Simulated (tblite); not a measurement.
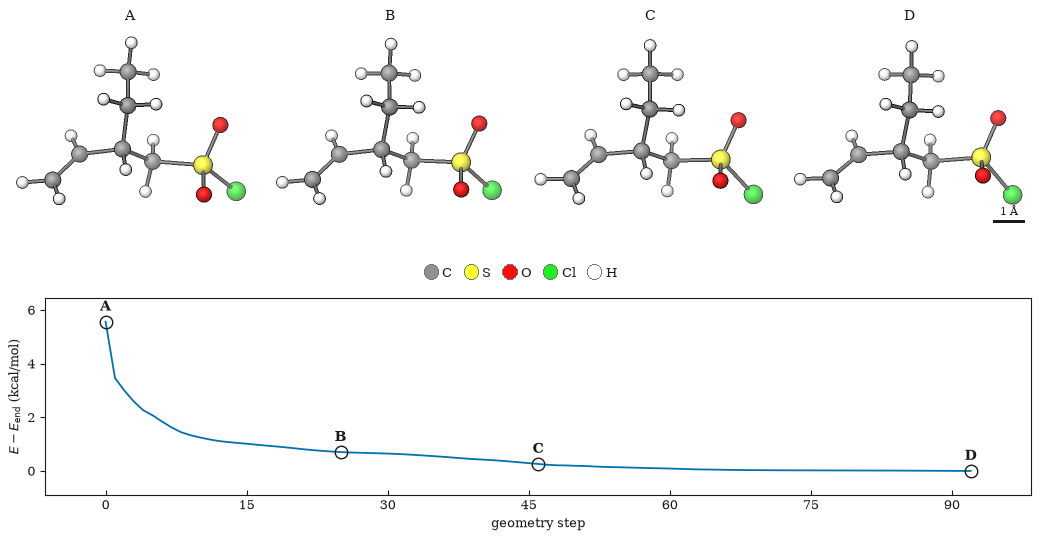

Frames of a relaxation of C$_{6}$H$_{11}$ClO$_{2}$S, marked on the history of the run. The picture is a ball-and-stick view, seen face on.

Level of theory: GFN2-xTB geometry optimisation, gas phase (tblite). 

What happens along the run?

Answer. Over 92 geometry steps the energy falls by 5.57 kcal/mol. The atom that moves furthest after the best rigid fit is an O atom (0.66 Å). Largest moves by element: O 0.66 Å, Cl 0.29 Å, S 0.26 Å, H 0.26 Å, C 0.16 Å. Near-neighbour distances that change, for instance: O–S 1.457 → 1.426 Å, C–C 1.533 → 1.505 Å, C–C 1.340 → 1.319 Å, C–S 1.785 → 1.805 Å. Among the angles between lasting bonds that change: C–S–Cl 106.1° → 100.5°, C–C–S 112.5° → 107.2°, H–C–H 104.2° → 107.9°. Cost: 0.99 s on 1 thread of Arm Neoverse V1 (shared host). From step 0 to 25: an O atom moves most (0.21 Å), energy −4.86 kcal/mol. From step 25 to 46: an O atom moves most (0.31 Å), energy −0.44 kcal/mol. From step 46 to 92: O atoms move most (0.19 Å), energy −0.26 kcal/mol.

| step | E − E(0), kcal/mol |
| --- | --- |
| 0 | 0.00 |
| 1 | -2.10 |
| 2 | -2.57 |
| 3 | -2.98 |
| 4 | -3.30 |
| 5 | -3.49 |
| 6 | -3.72 |
| 7 | -3.94 |
| 8 | -4.12 |
| 9 | -4.23 |
| 10 | -4.31 |
| 14 | -4.52 |
| 19 | -4.68 |
| 23 | -4.82 |
| 27 | -4.89 |
| 32 | -4.95 |
| 36 | -5.04 |
| 40 | -5.14 |
| 45 | -5.27 |
| 49 | -5.36 |
| 53 | -5.41 |
| 57 | -5.45 |
| 62 | -5.50 |
| 66 | -5.52 |
| 70 | -5.54 |
| 75 | -5.54 |
| 79 | -5.55 |
| 83 | -5.55 |
| 88 | -5.56 |
| 92 | -5.57 |
